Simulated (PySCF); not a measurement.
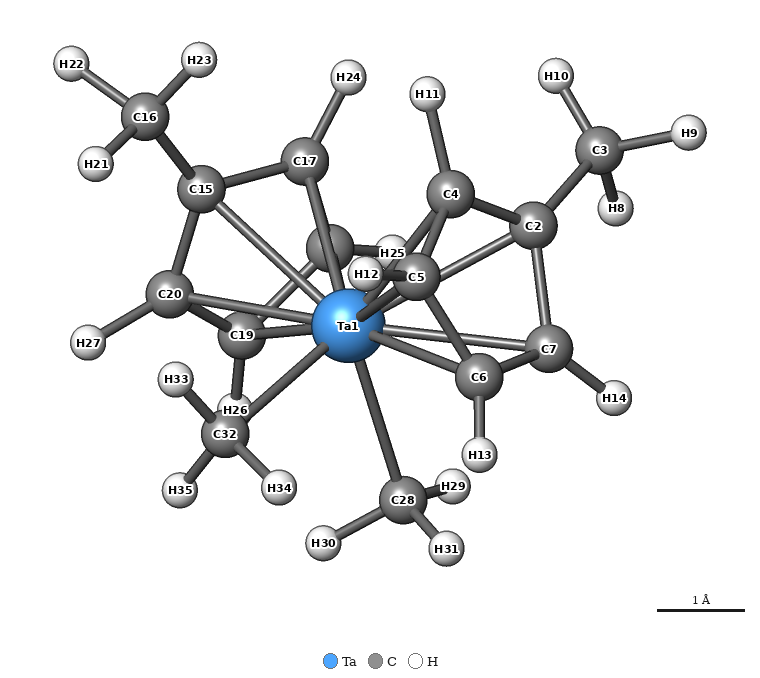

Fig. 1: The starting structure (ball-and-stick view, seen on its broad side; atoms are numbered from 1 in the order of the input). Sticks mark near contacts. Bond lengths as drawn: C–C 1.33 to 1.54 Å, C–H 1.00 to 1.19 Å and C–Ta 2.23 to 2.45 Å.

**C14H20Ta: geometry relaxation (part 1 of 3)**

- system: C14H20Ta (Ta(C5H4Me)2Me2), multiplicity 2
- method: PBE0-D3(BJ)/def2-SVP geometry optimisation, gas phase (PySCF 2.14.0)

The run did not end well. It belongs to a series of runs on one base structure; here: ligand (both): Cl to Me.

Input file
```
{"job": {"xc": "PBE0", "basis": "def2-SVP", "d3": "d3bj", "grid": 1, "maxiter": 40, "shake": 0.03, "kind": "geom"}, "charge": 0, "multiplicity": 2}
Ta     0.429790    -0.022690     0.037070
C     -1.121620     0.966170     1.654260
C     -2.207660     2.027440     1.409870
C     -1.204320    -0.417230     1.588790
C     -0.124740    -1.082910     1.976140
C      0.819030    -0.039130     2.289860
C      0.246010     1.198710     2.088890
H     -1.665550     2.943320     0.968040
H     -2.587030     2.335310     2.455150
H     -2.958850     1.659350     0.827140
H     -2.263590    -0.924410     1.377650
H      0.032810    -2.123460     2.178450
H      1.728270    -0.178170     2.693550
H      0.605330     2.177250     2.330620
C     -0.794770    -1.092430    -1.701440
C     -1.401180    -2.381240    -1.581200
C     -1.419020     0.206010    -1.428320
C     -0.572820     1.244880    -1.747010
C      0.638730     0.623700    -2.238320
C      0.425880    -0.736690    -2.191900
H     -0.692280    -3.179350    -1.423830
H     -1.857310    -2.735570    -2.579670
H     -2.137430    -2.419130    -0.885280
H     -2.465390     0.295630    -1.111710
H     -0.730360     2.248530    -1.728340
H      1.449250     1.222780    -2.677840
H      1.197750    -1.526120    -2.548370
C      2.188010     1.487800     0.022200
H      1.845140     2.472230    -0.201790
H      2.838560     1.235660    -0.847070
H      2.687140     1.414310     0.939300
C      2.037260    -1.564070    -0.040030
H      1.589270    -2.481750    -0.112550
H      2.568390    -1.537180     0.964680
H      2.732170    -1.314310    -0.807730
```

The first line tells a small driver script what to run in PySCF; the rest is the geometry in Å.

Machine: 1 CPU thread, shared host.

Command:
```bash
OMP_NUM_THREADS=1 python <driver script> task.json out
```

What the program printed
```
step   0  E = -601.46999628  max force = 0.166015
step   1  E = -601.54984082  max force = 0.020507
step   2  E = -601.55559018  max force = 0.011915
step   3  E = -601.55763451  max force = 0.007179
step   4  E = -601.55818858  max force = 0.006589
step   5  E = -601.55840496  max force = 0.004735
step   6  E = -601.55848620  max force = 0.004401
step   7  E = -601.55857352  max force = 0.003194
step   8  E = -601.55866821  max force = 0.001902
step   9  E = -601.55875084  max force = 0.000923
step  10  E = -601.55879804  max force = 0.000793
step  11  E = -601.55882166  max force = 0.001147
step  12  E = -601.55883741  max force = 0.001243
step  13  E = -601.55884898  max force = 0.001401
step  14  E = -601.55885640  max force = 0.001384
optimisation timeout
```

Trajectory as extended XYZ (Å, eV, eV/Å), 15 frames, from step=0 to step=14
```
35
Properties=species:S:1:pos:R:3:forces:R:3 step=0 energy=-16366.83225
Ta    0.4298   -0.0227    0.0371    0.8128   1.8414  -0.8295
C    -1.1216    0.9662    1.6543    1.2017   1.9186   0.3586
C    -2.2077    2.0274    1.4099    4.3594   1.6390   3.1834
C    -1.2043   -0.4172    1.5888   -8.5368  -1.0089  -1.3772
C    -0.1247   -1.0829    1.9761    3.8609  -0.7202   2.0801
C     0.8190   -0.0391    2.2899   -2.0461  -1.0076  -0.1980
C     0.2460    1.1987    2.0889   -2.8919   0.7323  -0.2785
H    -1.6656    2.9433    0.9680   -1.1276  -1.1426   0.3851
H    -2.5870    2.3353    2.4552    0.2237  -0.3395  -1.4983
H    -2.9588    1.6594    0.8271   -2.5188  -0.9174  -1.9467
H    -2.2636   -0.9244    1.3777    2.4152   0.9428   0.1452
H     0.0328   -2.1235    2.1785   -0.0532  -0.6118  -0.1122
H     1.7283   -0.1782    2.6936    3.6323  -0.6496   1.3169
H     0.6053    2.1772    2.3306    0.6582   0.5318  -0.0493
C    -0.7948   -1.0924   -1.7014   -1.5600   3.0189   0.7448
C    -1.4012   -2.3812   -1.5812    0.8232  -2.0750  -4.0115
C    -1.4190    0.2060   -1.4283   -1.8574  -1.9797   0.4837
C    -0.5728    1.2449   -1.7470    2.2851  -2.7801  -0.8423
C     0.6387    0.6237   -2.2383   -0.6499   2.3684  -0.4298
C     0.4259   -0.7367   -2.1919    4.2752  -3.2385  -2.6303
H    -0.6923   -3.1793   -1.4238    0.6575  -0.3863   0.5605
H    -1.8573   -2.7356   -2.5797    0.2368   0.7064   1.0516
H    -2.1374   -2.4191   -0.8853   -2.6143  -0.1933   2.5671
H    -2.4654    0.2956   -1.1117    0.2691   0.0605   0.1532
H    -0.7304    2.2485   -1.7283   -0.6583   3.1615   0.2621
H     1.4492    1.2228   -2.6778   -0.0284  -0.6200   0.3225
H     1.1978   -1.5261   -2.5484   -1.2914   1.4500   0.6023
C     2.1880    1.4878    0.0222   -1.0153  -1.6991  -2.4656
H     1.8451    2.4722   -0.2018   -0.4454   1.3302   0.1347
H     2.8386    1.2357   -0.8471    0.0837  -0.0997   0.6531
H     2.6871    1.4143    0.9393    1.1933   0.0649   1.5811
C     2.0373   -1.5641   -0.0400    0.7781   2.9251   2.6452
H     1.5893   -2.4817   -0.1125   -1.0582  -3.0749  -0.6148
H     2.5684   -1.5372    0.9647   -0.2821  -0.0623  -1.0567
H     2.7322   -1.3143   -0.8077    0.8686  -0.0853  -0.8907
35
Properties=species:S:1:pos:R:3:forces:R:3 step=1 energy=-16369.00493
Ta    0.4380   -0.0035    0.0327    0.3291   0.5739  -0.2672
C    -1.1273    0.9834    1.6770    0.6884  -0.1583   0.1389
C    -2.1783    2.0112    1.4059    0.5289  -0.0443   0.2428
C    -1.2984   -0.4252    1.6095   -0.6052   0.1471   0.1953
C    -0.1249   -1.0662    2.0436    0.9339   0.0233   0.7857
C     0.8350   -0.0363    2.3608   -0.5600  -0.5360   0.1443
C     0.2124    1.2105    2.1246   -1.0545   0.3704   0.0903
H    -1.7238    2.8997    0.9552   -0.0966   0.1332  -0.2279
H    -2.6023    2.3355    2.3661   -0.2269  -0.0026   0.0450
H    -2.9791    1.6193    0.7686   -0.0537   0.0791  -0.0379
H    -2.2480   -0.8976    1.3660    0.0513  -0.1655  -0.1875
H     0.0432   -2.1229    2.2369   -0.1165  -0.0992  -0.2286
H     1.8322   -0.1883    2.7744   -0.0540  -0.0220  -0.1857
H     0.5947    2.2072    2.3410    0.2813  -0.0806  -0.1920
C    -0.8049   -1.0651   -1.7392   -0.4507   1.0062   0.2239
C    -1.4466   -2.3963   -1.6106    0.0822  -0.6532  -0.5243
C    -1.4426    0.2010   -1.4384    0.0466  -0.9268  -0.0982
C    -0.5611    1.2470   -1.7748    0.7186   0.1040  -0.2225
C     0.6452    0.6541   -2.2795   -1.0046   0.5723  -0.1763
C     0.4649   -0.7386   -2.2739    0.3176  -0.5283  -0.2329
H    -0.7108   -3.1928   -1.4150    0.0011   0.1111   0.2112
H    -1.9255   -2.7001   -2.5639   -0.0376   0.1814   0.1141
H    -2.2249   -2.4265   -0.8381    0.0380   0.0503   0.1083
H    -2.4726    0.2866   -1.0901    0.1151   0.0964   0.1088
H    -0.7362    2.3219   -1.7339   -0.0946  -0.0591   0.1658
H     1.4612    1.2403   -2.6880    0.2713  -0.1840   0.0981
H     1.1934   -1.4680   -2.6125    0.1015  -0.0819  -0.0159
C     2.1648    1.4593    0.0233   -0.3501  -0.2998  -0.5275
H     1.8190    2.4854   -0.1859    0.0437   0.1063   0.2624
H     2.8392    1.2052   -0.8085    0.2309  -0.0773   0.1682
H     2.7097    1.4062    0.9733    0.1584   0.1550  -0.0250
C     2.0904   -1.5686   -0.0330   -0.4944   0.5240   0.4279
H     1.6689   -2.5800   -0.1358    0.1187  -0.1384  -0.2697
H     2.6263   -1.5549    0.9277    0.0976   0.0191   0.0219
H     2.8240   -1.3394   -0.8165    0.0452  -0.1959  -0.1338
35
Properties=species:S:1:pos:R:3:forces:R:3 step=2 energy=-16369.16138
Ta    0.4323   -0.0018    0.0327    0.0776   0.6127  -0.1408
C    -1.1260    0.9793    1.6910   -0.0143  -0.2656  -0.0368
C    -2.1601    2.0186    1.4102    0.0382   0.0176  -0.0216
C    -1.3136   -0.4344    1.6262    0.0314   0.1484   0.1996
C    -0.1286   -1.0776    2.0680    0.1619   0.0969   0.3681
C     0.8133   -0.0492    2.3776   -0.0608  -0.1674   0.1844
C     0.1936    1.2067    2.1389   -0.2522   0.1045   0.1899
H    -1.7229    2.9104    0.9408    0.0114   0.0075  -0.0734
H    -2.6211    2.3502    2.3532   -0.0767  -0.0260   0.0312
H    -2.9604    1.6330    0.7604    0.0428   0.0582   0.0416
H    -2.2494   -0.9154    1.3578   -0.0518  -0.1291  -0.1462
H     0.0401   -2.1409    2.2336   -0.0943  -0.0052  -0.1791
H     1.8193   -0.2046    2.7724   -0.1045   0.0334  -0.1571
H     0.5998    2.2001    2.3279    0.2018  -0.1092  -0.1266
C    -0.8073   -1.0573   -1.7483   -0.0343   0.1889  -0.0276
C    -1.4351   -2.4056   -1.6245    0.0688  -0.1623   0.0351
C    -1.4369    0.1919   -1.4372   -0.0093  -0.3760  -0.0417
C    -0.5553    1.2482   -1.7724    0.2842   0.1293  -0.0577
C     0.6335    0.6595   -2.2897   -0.3925   0.1941  -0.3115
C     0.4693   -0.7428   -2.2941   -0.0717  -0.0410   0.0802
H    -0.6850   -3.1827   -1.4072   -0.0373   0.0670   0.0437
H    -1.9325   -2.6966   -2.5636   -0.0485   0.0224  -0.0419
H    -2.1965   -2.4272   -0.8276    0.0869  -0.0020  -0.0591
H    -2.4570    0.2800   -1.0688    0.0183   0.0840   0.0962
H    -0.7337    2.3240   -1.7050   -0.0574  -0.1609   0.1090
H     1.4670    1.2365   -2.6792    0.1800  -0.1428   0.0860
H     1.2014   -1.4720   -2.6300    0.0425  -0.0236  -0.0131
C     2.1637    1.4485    0.0141   -0.1482  -0.1270  -0.2689
H     1.8326    2.4861   -0.1764    0.0359  -0.0010   0.1499
H     2.8590    1.1952   -0.8013    0.1215  -0.0466   0.0682
H     2.7293    1.4143    0.9573    0.0247   0.0602  -0.0176
C     2.0586   -1.5414   -0.0328   -0.1400   0.0286   0.1752
H     1.6608   -2.5669   -0.1577    0.1107   0.0431  -0.1312
H     2.6036   -1.5332    0.9235    0.0694  -0.0019   0.0141
H     2.7990   -1.3297   -0.8206   -0.0143  -0.1093  -0.0207
35
Properties=species:S:1:pos:R:3:forces:R:3 step=3 energy=-16369.21701
Ta    0.4233    0.0074    0.0339    0.0534   0.3692  -0.0404
C    -1.1350    0.9774    1.7013   -0.2070  -0.1392  -0.1065
C    -2.1553    2.0264    1.4058   -0.1395   0.0410  -0.0998
C    -1.3301   -0.4355    1.6380    0.1556  -0.0117   0.1354
C    -0.1421   -1.0785    2.0888   -0.2106   0.0241   0.0464
C     0.7953   -0.0570    2.3956    0.0506   0.0551   0.0921
C     0.1790    1.2034    2.1549    0.0537  -0.0764   0.1251
H    -1.7123    2.9124    0.9274    0.0378  -0.0170   0.0350
H    -2.6450    2.3610    2.3354    0.0303  -0.0121   0.0024
H    -2.9503    1.6513    0.7427    0.0552   0.0011   0.0417
H    -2.2562   -0.9282    1.3381    0.0735   0.0017  -0.0288
H     0.0207   -2.1470    2.2176   -0.0421  -0.0107  -0.0977
H     1.8081   -0.2146    2.7643   -0.0387   0.0329  -0.0659
H     0.6169    2.1872    2.3130    0.1027  -0.0429  -0.0492
C    -0.8130   -1.0466   -1.7538    0.1198  -0.2578  -0.0975
C    -1.4184   -2.4111   -1.6347    0.0057   0.1283   0.1748
C    -1.4382    0.1914   -1.4297   -0.0291  -0.0103  -0.0044
C    -0.5549    1.2547   -1.7660    0.0078   0.0780   0.0388
C     0.6214    0.6728   -2.3041   -0.1048  -0.0258  -0.1985
C     0.4625   -0.7323   -2.3049   -0.0943   0.0850   0.1265
H    -0.6519   -3.1669   -1.4109   -0.0066  -0.0105  -0.0486
H    -1.9287   -2.6982   -2.5679    0.0049  -0.0340  -0.0237
H    -2.1647   -2.4425   -0.8238    0.0365  -0.0156  -0.0817
H    -2.4482    0.2856   -1.0349    0.0150   0.0564   0.0343
H    -0.7381    2.3248   -1.6669   -0.0441  -0.0690   0.0486
H     1.4774    1.2334   -2.6719    0.0620  -0.0845   0.0609
H     1.1967   -1.4613   -2.6394    0.0081   0.0052  -0.0180
C     2.1580    1.4344    0.0096    0.0888  -0.0041  -0.0961
H     1.8456    2.4817   -0.1599    0.0100  -0.0145   0.0339
H     2.8732    1.1799   -0.7899    0.0108  -0.0093   0.0182
H     2.7314    1.4068    0.9507   -0.0425  -0.0160   0.0088
C     2.0501   -1.5329   -0.0311   -0.0177  -0.1128   0.0505
H     1.6765   -2.5660   -0.1778    0.0131   0.0767  -0.0184
H     2.6063   -1.5333    0.9206    0.0080   0.0034  -0.0002
H     2.7947   -1.3369   -0.8206   -0.0265   0.0162   0.0019
35
Properties=species:S:1:pos:R:3:forces:R:3 step=4 energy=-16369.23208
Ta    0.4180    0.0134    0.0349    0.0671   0.3388   0.0043
C    -1.1443    0.9751    1.7024   -0.0700  -0.0198  -0.0662
C    -2.1570    2.0301    1.3983   -0.0962   0.0013  -0.0692
C    -1.3377   -0.4360    1.6408    0.1413  -0.0327   0.0919
C    -0.1543   -1.0817    2.0934   -0.1617   0.0295  -0.0352
C     0.7851   -0.0626    2.4031   -0.0023   0.0379   0.0170
C     0.1715    1.1984    2.1624    0.0416  -0.1003   0.0423
H    -1.7011    2.9123    0.9254    0.0239  -0.0048   0.0446
H    -2.6555    2.3637    2.3231    0.0325   0.0053   0.0054
H    -2.9456    1.6605    0.7267    0.0245  -0.0103   0.0155
H    -2.2534   -0.9320    1.3240   -0.0281  -0.0217  -0.0228
H     0.0034   -2.1536    2.1959   -0.0118  -0.0064  -0.0407
H     1.8012   -0.2203    2.7567    0.0120   0.0173  -0.0090
H     0.6284    2.1756    2.3047    0.0397  -0.0083  -0.0093
C    -0.8137   -1.0434   -1.7553    0.0756  -0.2097  -0.0308
C    -1.4042   -2.4139   -1.6372   -0.0180   0.1348   0.1124
C    -1.4393    0.1937   -1.4242   -0.0112   0.0152  -0.0021
C    -0.5571    1.2615   -1.7586   -0.0317  -0.0366   0.0202
C     0.6145    0.6814   -2.3095   -0.0424  -0.0402  -0.0645
C     0.4583   -0.7234   -2.3063   -0.0370   0.0646   0.0667
H    -0.6283   -3.1612   -1.4199    0.0090  -0.0213  -0.0440
H    -1.9146   -2.7035   -2.5701    0.0119  -0.0334  -0.0171
H    -2.1472   -2.4594   -0.8263    0.0019  -0.0044  -0.0339
H    -2.4432    0.2928   -1.0156    0.0015   0.0248   0.0041
H    -0.7453    2.3272   -1.6403   -0.0284  -0.0036   0.0105
H     1.4833    1.2306   -2.6631    0.0256  -0.0273   0.0273
H     1.1941   -1.4513   -2.6415   -0.0001   0.0211  -0.0200
C     2.1638    1.4291    0.0106    0.0944  -0.0106  -0.0227
H     1.8647    2.4815   -0.1480   -0.0060  -0.0099  -0.0074
H     2.8877    1.1723   -0.7807   -0.0190  -0.0015  -0.0043
H     2.7311    1.3935    0.9555   -0.0436  -0.0321   0.0161
C     2.0394   -1.5264   -0.0282    0.0498  -0.1306   0.0053
H     1.6701   -2.5582   -0.1862   -0.0191   0.0349   0.0139
H     2.5995   -1.5324    0.9216   -0.0097  -0.0005  -0.0104
H     2.7827   -1.3302   -0.8192   -0.0160   0.0401   0.0121
35
Properties=species:S:1:pos:R:3:forces:R:3 step=5 energy=-16369.23797
Ta    0.4156    0.0199    0.0355    0.0769   0.2435   0.0182
C    -1.1517    0.9733    1.7000    0.0174   0.0341  -0.0363
C    -2.1606    2.0319    1.3927   -0.0198  -0.0144  -0.0050
C    -1.3441   -0.4367    1.6380   -0.0231  -0.0592   0.0120
C    -0.1652   -1.0839    2.0897   -0.0438  -0.0069  -0.0338
C     0.7765   -0.0668    2.4057   -0.0398  -0.0337  -0.0244
C     0.1651    1.1934    2.1664    0.0033  -0.0462  -0.0064
H    -1.6934    2.9143    0.9320    0.0019   0.0051   0.0217
H    -2.6614    2.3619    2.3174    0.0111   0.0075   0.0002
H    -2.9439    1.6671    0.7142   -0.0021  -0.0045  -0.0066
H    -2.2565   -0.9357    1.3090    0.0243   0.0242   0.0158
H    -0.0106   -2.1578    2.1727    0.0067  -0.0025  -0.0006
H     1.7946   -0.2240    2.7520    0.0220  -0.0001   0.0160
H     0.6331    2.1665    2.3025   -0.0033   0.0055   0.0109
C    -0.8101   -1.0401   -1.7562    0.0176  -0.0795   0.0232
C    -1.3927   -2.4116   -1.6369   -0.0142   0.0408   0.0115
C    -1.4388    0.1966   -1.4228    0.0041  -0.0071  -0.0018
C    -0.5589    1.2676   -1.7544   -0.0401  -0.0568   0.0022
C     0.6124    0.6908   -2.3108   -0.0193  -0.0181   0.0148
C     0.4592   -0.7130   -2.3057    0.0143  -0.0062   0.0115
H    -0.6115   -3.1557   -1.4266    0.0053  -0.0108  -0.0124
H    -1.8992   -2.7068   -2.5711    0.0075  -0.0099  -0.0032
H    -2.1366   -2.4659   -0.8293   -0.0109   0.0035   0.0072
H    -2.4401    0.2980   -1.0085   -0.0046   0.0017  -0.0113
H    -0.7536    2.3303   -1.6260   -0.0118   0.0227  -0.0109
H     1.4892    1.2339   -2.6536   -0.0028   0.0074   0.0037
H     1.1966   -1.4380   -2.6433    0.0052   0.0202  -0.0160
C     2.1683    1.4224    0.0145    0.0787  -0.0098   0.0074
H     1.8791    2.4782   -0.1383   -0.0039  -0.0014  -0.0144
H     2.8957    1.1622   -0.7720   -0.0145   0.0031  -0.0044
H     2.7234    1.3732    0.9659   -0.0167  -0.0168   0.0039
C     2.0365   -1.5262   -0.0244    0.0102  -0.0622  -0.0149
H     1.6638   -2.5544   -0.1891   -0.0215   0.0005   0.0133
H     2.5967   -1.5374    0.9250   -0.0100  -0.0007  -0.0005
H     2.7780   -1.3241   -0.8151   -0.0042   0.0270   0.0097
35
Properties=species:S:1:pos:R:3:forces:R:3 step=6 energy=-16369.24018
Ta    0.4154    0.0242    0.0355    0.0962   0.2263   0.0139
C    -1.1566    0.9714    1.6969    0.0351   0.0245  -0.0166
C    -2.1646    2.0316    1.3914    0.0206  -0.0139   0.0282
C    -1.3492   -0.4386    1.6328   -0.0284  -0.0135  -0.0057
C    -0.1727   -1.0875    2.0831    0.0133  -0.0216  -0.0159
C     0.7696   -0.0719    2.4054   -0.0331  -0.0618  -0.0271
C     0.1596    1.1885    2.1686   -0.0062  -0.0043  -0.0184
H    -1.6928    2.9171    0.9421   -0.0058   0.0065   0.0005
H    -2.6663    2.3564    2.3173   -0.0057   0.0012  -0.0015
H    -2.9449    1.6715    0.7074   -0.0084   0.0010  -0.0128
H    -2.2588   -0.9363    1.2989   -0.0215   0.0033   0.0024
H    -0.0184   -2.1622    2.1571    0.0086   0.0004   0.0132
H     1.7879   -0.2295    2.7519    0.0084  -0.0056   0.0160
H     0.6302    2.1602    2.3069   -0.0134   0.0054   0.0146
C    -0.8049   -1.0380   -1.7576    0.0010  -0.0040   0.0347
C    -1.3857   -2.4088   -1.6375   -0.0051  -0.0209  -0.0349
C    -1.4373    0.1978   -1.4251    0.0053  -0.0215   0.0027
C    -0.5600    1.2714   -1.7540   -0.0387  -0.0391  -0.0030
C     0.6135    0.6982   -2.3094   -0.0073  -0.0116   0.0300
C     0.4638   -0.7056   -2.3052    0.0183  -0.0362  -0.0044
H    -0.6038   -3.1531   -1.4289    0.0002   0.0002   0.0078
H    -1.8886   -2.7077   -2.5730    0.0016   0.0067   0.0047
H    -2.1318   -2.4646   -0.8324   -0.0080   0.0041   0.0161
H    -2.4393    0.2985   -1.0119   -0.0048  -0.0074  -0.0122
H    -0.7602    2.3332   -1.6241   -0.0004   0.0151  -0.0152
H     1.4925    1.2410   -2.6471   -0.0118   0.0192  -0.0056
H     1.2034   -1.4275   -2.6450    0.0095   0.0161  -0.0087
C     2.1771    1.4202    0.0192    0.0171  -0.0370   0.0088
H     1.8942    2.4777   -0.1319   -0.0027   0.0005  -0.0074
H     2.9050    1.1572   -0.7654   -0.0044  -0.0003  -0.0034
H     2.7239    1.3612    0.9745    0.0021  -0.0030   0.0007
C     2.0335   -1.5274   -0.0212   -0.0210  -0.0215  -0.0125
H     1.6549   -2.5525   -0.1893   -0.0082  -0.0108   0.0036
H     2.5911   -1.5422    0.9293   -0.0063  -0.0021   0.0018
H     2.7752   -1.3205   -0.8101    0.0039   0.0058   0.0057
```

The PBE0-D3(BJ)/def2-SVP geometry optimisation behind this (35 atoms in its input) was stopped at its time limit after 70 min of wall time on one thread of Arm Neoverse V2, with a peak memory of 2 GiB. The machine was shared, so the time is rough.
